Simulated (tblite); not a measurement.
## Geometry relaxation of C5H8F3NSi (part 1 of 2)

System: C5H8F3NSi, SMILES C=N[SiH2]CC(=C)C(F)(F)F.
Method: GFN2-xTB geometry optimisation, gas phase (tblite 0.8.0).

It belongs to a series of runs on one base structure; here: constitutional isomer.

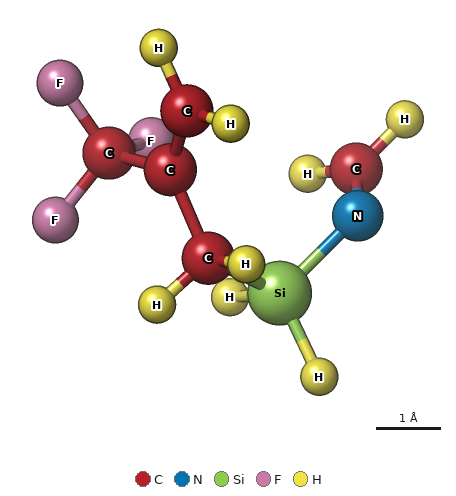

The structure as given in the input (ball-and-stick view, seen at a tilt).

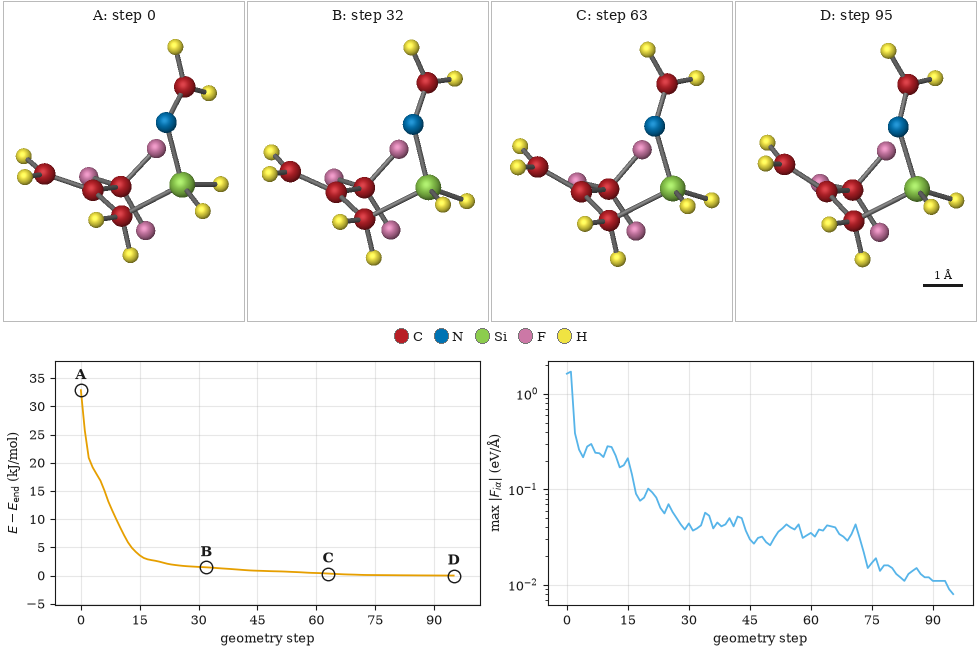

Frames of the relaxation (ball-and-stick view, seen at a tilt) above the curves, on which the letters mark them (steps are counted from 0).

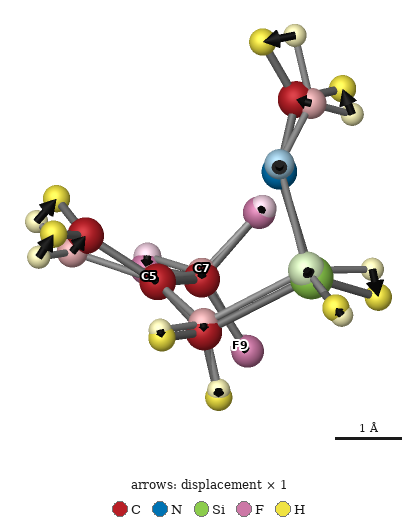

Start (faint) and end (solid) with the displacements as black arrows, at true length (ball-and-stick view, seen at a tilt). The two geometries are laid on each other by the best rigid fit. Over 95 geometry steps the energy falls by 32.9 kJ/mol. Largest force component: 1.6 eV/Å at the start, 0.008 eV/Å at the end. H11 moves most after the best rigid fit: 0.52 Å. Largest moves by element: H 0.52 Å, C 0.33 Å, N 0.29 Å, F 0.19 Å, Si 0.18 Å. Among the contacts that change: C1–N2 1.287 → 1.248 Å, Si3–C4 1.888 → 1.923 Å, C4–C5 1.510 → 1.481 Å, C4–H15 1.107 → 1.087 Å. Among the angles that change: C1–N2–Si3 117.3° → 135.9°, N2–Si3–H13 109.1° → 120.3°, N2–Si3–H14 109.9° → 103.7°. (Atoms are counted from 1 in the order of the input.)

These pictures come from the run below.

## The input
```
{"job": {"kind": "relax", "xc": "GFN2-xTB", "basis": "xTB"}, "charge": 0, "multiplicity": 1}
C      2.616200     0.371900     0.665600
N      1.850700    -0.546900     1.140900
Si     1.003200    -1.538400     0.005800
C     -0.825000    -1.098200     0.172600
C     -1.219200     0.353600     0.046200
C     -1.817000     1.013300     1.051100
C     -0.963500     0.994000    -1.308300
F      0.352800     1.300800    -1.472000
F     -1.309300     0.161100    -2.320600
F     -1.663300     2.142400    -1.474400
H      3.168600     1.019800     1.357600
H      2.742300     0.588000    -0.407700
H      1.469700    -1.221100    -1.354800
H      1.246100    -2.963600     0.304100
H     -1.152700    -1.475300     1.160700
H     -1.390500    -1.685100    -0.547600
H     -2.000600     0.542000     2.015200
H     -2.117200     2.047800     0.953800
```

The first line tells a small driver script what to run in tblite; the rest is the geometry in Å.

Launched with:
```bash
OMP_NUM_THREADS=1 python <driver script> task.json out
```

## What the program printed
```
step      E/eV     max force
  0    -914.08038    2.473
  1    -914.15434    2.239
  2    -914.20463    0.457
  3    -914.22214    0.293
  4    -914.23462    0.336
  5    -914.24679    0.344
  6    -914.26470    0.325
  7    -914.28499    0.315
  8    -914.30157    0.321
  9    -914.31725    0.286
 10    -914.33231    0.308
 11    -914.34674    0.301
 12    -914.35994    0.251
 13    -914.37008    0.219
 14    -914.37753    0.220
 15    -914.38391    0.220
 16    -914.38858    0.181
 17    -914.39119    0.100
 18    -914.39265    0.088
 19    -914.39390    0.086
 20    -914.39547    0.115
 21    -914.39741    0.112
 22    -914.39927    0.086
 23    -914.40063    0.070
 24    -914.40161    0.067
 25    -914.40248    0.075
 26    -914.40325    0.061
 27    -914.40383    0.055
 28    -914.40429    0.050
 29    -914.40471    0.044
 30    -914.40513    0.047
 31    -914.40550    0.043
 32    -914.40587    0.045
 33    -914.40631    0.048
 34    -914.40684    0.059
 35    -914.40742    0.056
 36    -914.40795    0.046
 37    -914.40841    0.049
 38    -914.40889    0.056
 39    -914.40943    0.064
 40    -914.40998    0.057
 41    -914.41053    0.049
 42    -914.41107    0.060
 43    -914.41155    0.053
 44    -914.41190    0.043
 45    -914.41215    0.033
 46    -914.41235    0.030
 47    -914.41260    0.034
 48    -914.41287    0.041
 49    -914.41309    0.035
 50    -914.41325    0.033
 51    -914.41343    0.041
 52    -914.41369    0.048
 53    -914.41403    0.049
 54    -914.41437    0.044
 55    -914.41467    0.046
 56    -914.41500    0.044
 57    -914.41542    0.051
 58    -914.41584    0.043
 59    -914.41613    0.036
 60    -914.41633    0.037
 61    -914.41657    0.046
 62    -914.41691    0.057
 63    -914.41731    0.045
 64    -914.41771    0.048
 65    -914.41807    0.042
 66    -914.41844    0.050
 67    -914.41877    0.047
 68    -914.41901    0.039
 69    -914.41920    0.040
 70    -914.41940    0.038
 71    -914.41966    0.049
 72    -914.41988    0.035
 73    -914.42000    0.023
 74    -914.42006    0.016
 75    -914.42011    0.024
 76    -914.42017    0.025
 77    -914.42022    0.017
 78    -914.42027    0.018
 79    -914.42033    0.018
 80    -914.42039    0.018
 81    -914.42047    0.018
 82    -914.42052    0.016
 83    -914.42056    0.015
 84    -914.42060    0.016
 85    -914.42066    0.017
 86    -914.42072    0.017
 87    -914.42077    0.014
 88    -914.42080    0.013
 89    -914.42083    0.013
 90    -914.42087    0.012
 91    -914.42091    0.014
 92    -914.42095    0.011
 93    -914.42098    0.011
 94    -914.42100    0.010
 95    -914.42102    0.009
```

## Trajectory as extended XYZ (Å, eV, eV/Å), 27 of the 96 frames kept, from step=0 to step=95
```
18
Properties=species:S:1:pos:R:3:forces:R:3 step=0 energy=-914.08038
C     2.6162    0.3719    0.6656   -0.8320  -0.8210   1.0230
N     1.8507   -0.5469    1.1409    1.4830   1.6290  -1.1240
Si    1.0032   -1.5384    0.0058    0.3160  -0.4420  -0.4360
C    -0.8250   -1.0982    0.1726   -0.8130   0.1310   0.5160
C    -1.2192    0.3536    0.0462   -0.3310  -0.3480   0.8040
C    -1.8170    1.0133    1.0511    0.4390  -0.1500  -0.6100
C    -0.9635    0.9940   -1.3083   -0.1860  -0.1300   0.5110
F     0.3528    1.3008   -1.4720   -0.6210  -0.0570  -0.1220
F    -1.3093    0.1611   -2.3206    0.2540   0.5200   0.3100
F    -1.6633    2.1424   -1.4744    0.4440  -0.5220  -0.1090
H     3.1686    1.0198    1.3576   -0.2380  -0.2710  -0.1910
H     2.7423    0.5880   -0.4077    0.0380  -0.1110   0.4580
H     1.4697   -1.2211   -1.3548   -0.1200  -0.1670  -0.0080
H     1.2461   -2.9636    0.3041   -0.1170   0.3400   0.0560
H    -1.1527   -1.4753    1.1607    0.0830   0.3760  -0.3740
H    -1.3905   -1.6851   -0.5476    0.0320   0.0340  -0.2280
H    -2.0006    0.5420    2.0152    0.1210   0.1370  -0.4840
H    -2.1172    2.0478    0.9538    0.0490  -0.1480   0.0050
18
Properties=species:S:1:pos:R:3:forces:R:3 step=4 energy=-914.23462
C     2.6188    0.3862    0.6766   -0.1360  -0.1960   0.2030
N     1.8730   -0.5330    1.0993    0.1650   0.1660  -0.1390
Si    1.0087   -1.5436   -0.0122   -0.1010   0.0390  -0.1430
C    -0.8466   -1.1029    0.1815    0.0160  -0.0800   0.0480
C    -1.2299    0.3308    0.0643    0.0570  -0.1130  -0.1210
C    -1.8028    1.0183    1.0397   -0.0210   0.0930   0.0760
C    -0.9725    0.9775   -1.2726    0.0140   0.0110  -0.1260
F     0.3241    1.2965   -1.4725    0.1090  -0.0530   0.1720
F    -1.2980    0.1822   -2.3055   -0.0510  -0.1620  -0.0030
F    -1.6453    2.1196   -1.4745   -0.0950   0.0220   0.1710
H     3.1623    1.0154    1.3638    0.0250   0.0870   0.2150
H     2.7524    0.5881   -0.3800    0.2070   0.2030  -0.1690
H     1.4610   -1.2348   -1.3660   -0.0850  -0.1260  -0.2170
H     1.2393   -2.9468    0.3134   -0.0460   0.0640   0.1110
H    -1.1592   -1.4586    1.1602   -0.0960   0.0030   0.0440
H    -1.3896   -1.6812   -0.5631   -0.0270  -0.0180  -0.0950
H    -1.9931    0.5496    1.9870    0.0010  -0.0250   0.0760
H    -2.1117    2.0430    0.9492    0.0640   0.0860  -0.1030
18
Properties=species:S:1:pos:R:3:forces:R:3 step=7 energy=-914.28499
C     2.6314    0.4047    0.6874    0.2420   0.1380  -0.1320
N     1.8866   -0.5335    1.0484   -0.1310   0.0500   0.0980
Si    0.9957   -1.5332   -0.0504    0.1470  -0.0460   0.0050
C    -0.8583   -1.1261    0.1850   -0.1760   0.2030   0.0070
C    -1.2377    0.3070    0.0669    0.0270   0.1630   0.0030
C    -1.7872    1.0281    1.0345   -0.0780  -0.1010   0.0400
C    -0.9772    0.9581   -1.2578    0.0430   0.0710  -0.1660
F     0.3208    1.2820   -1.4394    0.1310  -0.0490   0.0700
F    -1.2978    0.1693   -2.2953   -0.0300  -0.0940  -0.0860
F    -1.6491    2.1043   -1.4412   -0.0850  -0.0010   0.0370
H     3.1597    1.0272    1.4140   -0.2000  -0.2030  -0.0740
H     2.8045    0.6296   -0.3711    0.1570   0.2150   0.1680
H     1.4343   -1.2740   -1.4225   -0.1420  -0.1090  -0.1270
H     1.2240   -2.9195    0.3455   -0.0210   0.0420   0.0410
H    -1.1876   -1.4478    1.1750    0.0270  -0.2030  -0.2130
H    -1.3925   -1.6804   -0.5909   -0.0160  -0.0730   0.1930
H    -1.9860    0.5540    1.9768   -0.0250   0.0890   0.1690
H    -2.0924    2.0563    0.9235    0.1320  -0.0930  -0.0340
18
Properties=species:S:1:pos:R:3:forces:R:3 step=11 energy=-914.34674
C     2.6679    0.4294    0.6861   -0.1920  -0.0770   0.0790
N     1.8882   -0.5054    0.9832   -0.0290   0.1150  -0.1770
Si    0.9950   -1.5188   -0.0956   -0.1230   0.0230  -0.0030
C    -0.8796   -1.1256    0.1806    0.2240  -0.1740  -0.0610
C    -1.2473    0.3000    0.0702   -0.0620  -0.1240   0.0620
C    -1.7840    1.0253    1.0393    0.0110   0.0150   0.0330
C    -0.9777    0.9412   -1.2550   -0.0340  -0.0170   0.1290
F     0.3319    1.2546   -1.3942   -0.1130   0.0320  -0.1640
F    -1.2954    0.1486   -2.2951    0.1060   0.1660   0.0270
F    -1.6627    2.0832   -1.4084    0.1110   0.0320  -0.2780
H     3.1258    1.0099    1.4754    0.0900   0.0400   0.1410
H     2.9075    0.7286   -0.3330    0.0830   0.0340  -0.0520
H     1.3641   -1.3516   -1.5138   -0.1500  -0.0960   0.1390
H     1.2020   -2.8779    0.3951    0.0390   0.0070  -0.0200
H    -1.2169   -1.4798    1.1528    0.1230  -0.1010  -0.0320
H    -1.4043   -1.6946   -0.5870   -0.0520  -0.0180   0.0030
H    -1.9820    0.5820    1.9976   -0.0150   0.0760   0.0530
H    -2.0414    2.0573    0.8901   -0.0170   0.0670   0.1220
18
Properties=species:S:1:pos:R:3:forces:R:3 step=15 energy=-914.38391
C     2.6776    0.4581    0.6915    0.0420   0.1080   0.0010
N     1.8716   -0.4699    0.9119   -0.0640   0.0410   0.0020
Si    0.9814   -1.5138   -0.1256    0.0200  -0.0320   0.0310
C    -0.8771   -1.1471    0.1701   -0.2120   0.0550   0.0180
C    -1.2616    0.2801    0.0828    0.0240   0.0940  -0.0540
C    -1.7792    1.0244    1.0504    0.0570   0.0170   0.0140
C    -0.9824    0.9325   -1.2413    0.0270   0.0320  -0.1250
F     0.3251    1.2441   -1.3900    0.0630   0.0480   0.0520
F    -1.2780    0.1553   -2.2948   -0.0510  -0.1350  -0.0260
F    -1.6528    2.0773   -1.4355   -0.0010   0.0380   0.0280
H     3.1106    0.9939    1.5342   -0.0140  -0.0230  -0.0080
H     2.9915    0.7995   -0.3007   -0.0310  -0.0670   0.0830
H     1.2843   -1.4251   -1.5530   -0.0420  -0.0500  -0.0710
H     1.1976   -2.8475    0.4238    0.0890  -0.0370  -0.0080
H    -1.2051   -1.5268    1.1330    0.1110  -0.0330   0.1200
H    -1.4215   -1.7107   -0.5861   -0.0090  -0.0150  -0.1110
H    -1.9825    0.6171    2.0243    0.0130  -0.0200  -0.0130
H    -2.0084    2.0650    0.8933   -0.0220  -0.0220   0.0680
18
Properties=species:S:1:pos:R:3:forces:R:3 step=18 energy=-914.39265
C     2.6773    0.4704    0.6961   -0.0160  -0.0460   0.0020
N     1.8612   -0.4545    0.8948   -0.0580   0.0190   0.0430
Si    0.9759   -1.5152   -0.1299   -0.0200   0.0360  -0.0050
C    -0.8912   -1.1508    0.1683    0.0370   0.0420  -0.0230
C    -1.2636    0.2824    0.0808   -0.0120   0.0090  -0.0170
C    -1.7717    1.0269    1.0544    0.0150   0.0120  -0.0100
C    -0.9812    0.9335   -1.2489    0.0050  -0.0300   0.0360
F     0.3283    1.2476   -1.3871   -0.0160  -0.0050  -0.0070
F    -1.2775    0.1454   -2.2965    0.0110   0.0020   0.0280
F    -1.6489    2.0809   -1.4439    0.0070  -0.0480   0.0020
H     3.1082    0.9902    1.5495   -0.0420  -0.0030  -0.0110
H     3.0076    0.8080   -0.2888    0.0020  -0.0040   0.0180
H     1.2600   -1.4480   -1.5651   -0.0320  -0.0430  -0.0240
H     1.2083   -2.8448    0.4282    0.0760   0.0110  -0.0100
H    -1.1887   -1.5402    1.1404   -0.0010   0.0580  -0.0380
H    -1.4273   -1.7148   -0.5973   -0.0170   0.0380   0.0390
H    -1.9808    0.6222    2.0293    0.0460  -0.0480  -0.0570
H    -2.0046    2.0673    0.9041    0.0120   0.0000   0.0330
18
Properties=species:S:1:pos:R:3:forces:R:3 step=22 energy=-914.39927
C     2.6712    0.4698    0.7020   -0.0540   0.0180   0.0340
N     1.8342   -0.4376    0.8922    0.0030  -0.0200  -0.0460
Si    0.9690   -1.5101   -0.1369    0.0360  -0.0460  -0.0470
C    -0.8935   -1.1435    0.1622    0.0330  -0.0520   0.0230
C    -1.2656    0.2872    0.0763    0.0610  -0.0080   0.0380
C    -1.7613    1.0314    1.0546   -0.0200  -0.0210   0.0130
C    -0.9786    0.9288   -1.2495   -0.0080   0.0420  -0.0400
F     0.3292    1.2479   -1.3864    0.0240  -0.0270  -0.0220
F    -1.2735    0.1346   -2.2916    0.0270  -0.0080  -0.0310
F    -1.6469    2.0727   -1.4502   -0.0500   0.0420  -0.0290
H     3.0931    0.9865    1.5597   -0.0160   0.0220   0.0450
H     3.0207    0.8109   -0.2741   -0.0040  -0.0540  -0.0230
H     1.2302   -1.4794   -1.5806   -0.0050   0.0010   0.0270
H     1.2407   -2.8346    0.4269    0.0160   0.0820  -0.0210
H    -1.1769   -1.5322    1.1367   -0.0570   0.0360   0.0210
H    -1.4381   -1.7071   -0.5956   -0.0250   0.0020   0.0100
H    -1.9652    0.6089    2.0201    0.0170  -0.0440   0.0610
H    -1.9975    2.0720    0.9225    0.0220   0.0350  -0.0120
18
Properties=species:S:1:pos:R:3:forces:R:3 step=26 energy=-914.40325
C     2.6608    0.4744    0.7091    0.0070  -0.0050  -0.0140
N     1.8183   -0.4306    0.8826    0.0090  -0.0030   0.0040
Si    0.9683   -1.5105   -0.1487   -0.0340   0.0260   0.0070
C    -0.8922   -1.1441    0.1620   -0.0270   0.0260   0.0080
C    -1.2571    0.2906    0.0775   -0.0150   0.0040  -0.0230
C    -1.7566    1.0304    1.0581    0.0330  -0.0150   0.0120
C    -0.9775    0.9303   -1.2536    0.0160  -0.0150   0.0110
F     0.3318    1.2450   -1.3908   -0.0090   0.0400  -0.0320
F    -1.2664    0.1287   -2.2930   -0.0050   0.0230  -0.0010
F    -1.6520    2.0712   -1.4592    0.0230  -0.0260  -0.0140
H     3.0770    0.9877    1.5736   -0.0580   0.0090  -0.0040
H     3.0286    0.8029   -0.2653    0.0060  -0.0090   0.0150
H     1.2113   -1.4992   -1.5917    0.0200   0.0240  -0.0440
H     1.2653   -2.8178    0.4254    0.0160  -0.0410   0.0230
H    -1.1807   -1.5214    1.1394   -0.0130  -0.0070   0.0140
H    -1.4489   -1.7020   -0.5919    0.0030  -0.0050   0.0220
H    -1.9513    0.5956    2.0225    0.0100   0.0310   0.0020
H    -1.9874    2.0754    0.9323    0.0180  -0.0570   0.0110
18
Properties=species:S:1:pos:R:3:forces:R:3 step=29 energy=-914.40471
C     2.6565    0.4758    0.7110   -0.0090  -0.0280   0.0030
N     1.8127   -0.4285    0.8782   -0.0290  -0.0190   0.0040
Si    0.9652   -1.5097   -0.1534   -0.0010  -0.0360  -0.0060
C    -0.8950   -1.1423    0.1638    0.0160  -0.0380  -0.0010
C    -1.2544    0.2924    0.0761   -0.0120  -0.0310   0.0010
C    -1.7506    1.0273    1.0613    0.0330   0.0090  -0.0100
C    -0.9751    0.9304   -1.2557    0.0020   0.0010  -0.0100
F     0.3325    1.2489   -1.3973    0.0030   0.0290  -0.0060
F    -1.2637    0.1287   -2.2947   -0.0060  -0.0150   0.0010
F    -1.6522    2.0685   -1.4653    0.0030   0.0080   0.0130
H     3.0615    0.9897    1.5794   -0.0330   0.0290   0.0030
H     3.0333    0.7980   -0.2602    0.0310   0.0230  -0.0170
H     1.2060   -1.5036   -1.6007    0.0040   0.0260   0.0270
H     1.2772   -2.8144    0.4271   -0.0140   0.0070  -0.0090
H    -1.1847   -1.5179    1.1424    0.0090   0.0070  -0.0040
H    -1.4537   -1.7012   -0.5870   -0.0070  -0.0120   0.0000
H    -1.9441    0.5938    2.0259    0.0120   0.0040   0.0030
H    -1.9803    2.0704    0.9375    0.0000   0.0340   0.0080
18
Properties=species:S:1:pos:R:3:forces:R:3 step=33 energy=-914.40631
C     2.6488    0.4714    0.7120   -0.0170   0.0320  -0.0050
N     1.8029   -0.4316    0.8776    0.0160   0.0250  -0.0150
Si    0.9628   -1.5161   -0.1564    0.0070   0.0150   0.0130
C    -0.8954   -1.1466    0.1648   -0.0120   0.0210  -0.0190
C    -1.2509    0.2902    0.0736    0.0330   0.0290   0.0000
C    -1.7380    1.0270    1.0626   -0.0130   0.0120  -0.0050
C    -0.9725    0.9310   -1.2595   -0.0110  -0.0020   0.0140
F     0.3324    1.2599   -1.4065   -0.0130  -0.0280   0.0160
F    -1.2623    0.1264   -2.2964    0.0120   0.0060   0.0060
F    -1.6526    2.0679   -1.4675   -0.0280  -0.0100   0.0180
H     3.0367    0.9994    1.5810   -0.0250  -0.0020  -0.0160
H     3.0391    0.7917   -0.2575   -0.0070  -0.0260   0.0400
H     1.2069   -1.4958   -1.6013    0.0010   0.0080  -0.0010
H     1.2853   -2.8147    0.4256   -0.0180  -0.0420  -0.0040
H    -1.1863   -1.5122    1.1466    0.0210  -0.0200  -0.0070
H    -1.4597   -1.7046   -0.5822   -0.0070  -0.0220  -0.0010
H    -1.9327    0.5926    2.0276    0.0280   0.0040  -0.0230
H    -1.9734    2.0707    0.9444    0.0330   0.0000  -0.0130
18
Properties=species:S:1:pos:R:3:forces:R:3 step=37 energy=-914.40841
C     2.6357    0.4778    0.7146   -0.0120   0.0120   0.0190
N     1.7891   -0.4263    0.8624   -0.0220  -0.0020   0.0200
Si    0.9599   -1.5231   -0.1647   -0.0140   0.0010   0.0000
C    -0.8990   -1.1519    0.1609    0.0150   0.0020   0.0140
C    -1.2415    0.2889    0.0724   -0.0430  -0.0240  -0.0050
C    -1.7198    1.0301    1.0623    0.0180  -0.0110   0.0040
C    -0.9722    0.9293   -1.2604    0.0040  -0.0050  -0.0040
F     0.3298    1.2657   -1.4102    0.0120   0.0040   0.0070
F    -1.2562    0.1223   -2.2965   -0.0140   0.0120  -0.0090
F    -1.6619    2.0616   -1.4636   -0.0110  -0.0210  -0.0110
H     2.9899    1.0136    1.5909    0.0100   0.0330   0.0310
H     3.0617    0.7891   -0.2403   -0.0080  -0.0140  -0.0310
H     1.1971   -1.4943   -1.6106    0.0090  -0.0200   0.0010
H     1.2880   -2.8185    0.4261   -0.0250  -0.0020  -0.0320
H    -1.1833   -1.5132    1.1467    0.0210  -0.0100  -0.0060
H    -1.4723   -1.7158   -0.5764    0.0190   0.0450   0.0000
H    -1.9070    0.5951    2.0273    0.0070   0.0020   0.0200
H    -1.9468    2.0759    0.9476    0.0340  -0.0020  -0.0180
```

Run time: the GFN2-xTB geometry optimisation behind this (18 atoms in its input) took 0.82 s (wall time) on one thread of Intel Xeon Platinum 8488C, with a peak memory of 0.18 GiB. The host was shared, so the time is rough.
